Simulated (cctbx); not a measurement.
# What bonding does to the structure factors of NbB₂

NbB₂ in the hexagonal space group P6/mmm; a = 3.100 Å and c = 3.339 Å. Static structure factors of the conventional cell, from a density by PBE in GPAW (a 550 eV cutoff and 9 × 9 × 7 k-points), are set against those of free spherical atoms at the same places. The geometry is the one relaxed with PBE.

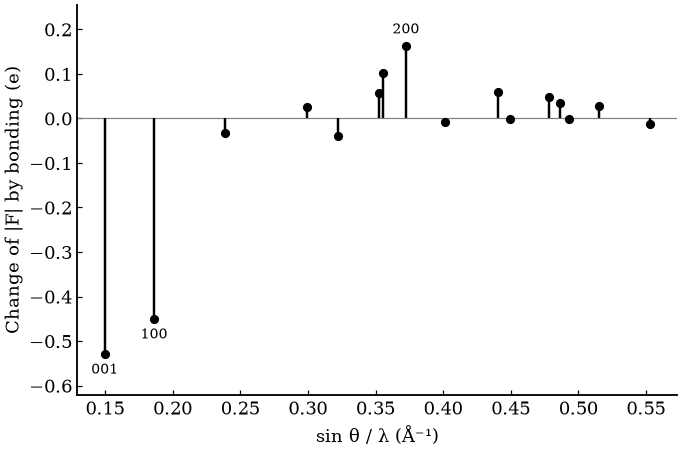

Among the reflections shown the largest change is on 001: |F| goes from 28.25 to 27.72 e, a change of −1.9 %. Past 0.35 Å⁻¹ no reflection shown changes by more than 0.17 e. The outer electrons, which bonding moves, are spread out in space, so they scatter to low angles; the compact cores rule the rest.

| reflection | d (Å) | free atoms (e) | crystal (e) | change (e) |
| --- | --- | --- | --- | --- |
| 001 | 3.339 | 28.25 | 27.72 | −0.529 |
| 100 | 2.684 | 30.12 | 29.67 | −0.450 |
| 101 | 2.092 | 32.74 | 32.71 | −0.032 |
| 002 | 1.669 | 31.71 | 31.74 | 0.025 |
| 110 | 1.550 | 30.60 | 30.56 | −0.039 |
| 102 | 1.418 | 23.90 | 23.96 | 0.057 |
| 111 | 1.406 | 22.02 | 22.12 | 0.102 |
| 200 | 1.342 | 23.27 | 23.43 | 0.163 |

Values given without a source come from calculations.

Measured cost of this study's runs, whether or not they are used above (NbB2), on shared hosts:

| program | run | level | atoms | k-mesh | cutoff | hardware | wall time |
| --- | --- | --- | --- | --- | --- | --- | --- |
| GPAW | SCF and density | PBE | 3 | 9×9×7 | 550 eV | 4 MPI ranks of Arm Neoverse N1 | 12 s |
| cctbx | structure factors | – | – | – | – | 1 thread of Arm Neoverse N1 | 0.4 s |

Each time is that of one step. Some steps read the files of earlier runs, which need not all be listed here.
